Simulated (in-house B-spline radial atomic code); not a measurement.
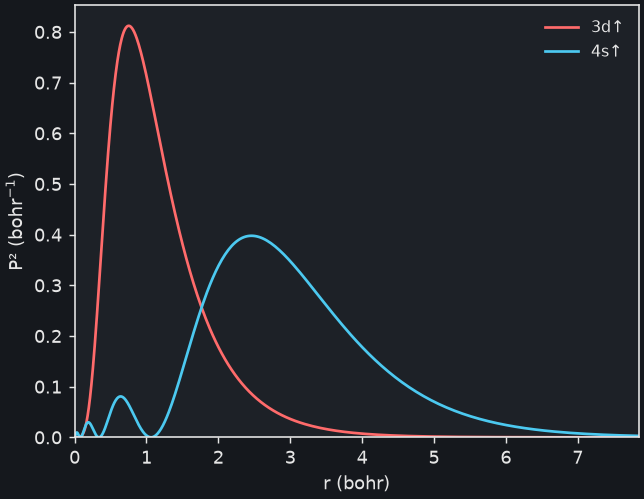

System: a free Mn atom, configuration [Ar] 3d5 4s2 (high spin). Level of theory: non-relativistic LDA (Slater, VWN5), spin-polarised, spherical fractional occupations, point nucleus, basis-set limit. Computed with an in-house B-spline radial code.

The plot shows the radial probability densities P² of 4s up and 3d up.

### What does the plot show?

3d up: outer maximum at 0.752 bohr, ⟨r⟩ = 1.18 bohr, 0 nodes, eigenvalue −8.58 eV; 4s up: outer maximum at 2.46 bohr, ⟨r⟩ = 3.02 bohr, 3 nodes, eigenvalue −5.60 eV.

Timing: the run behind this took 0.4 s of wall time on one thread (processor not recorded).
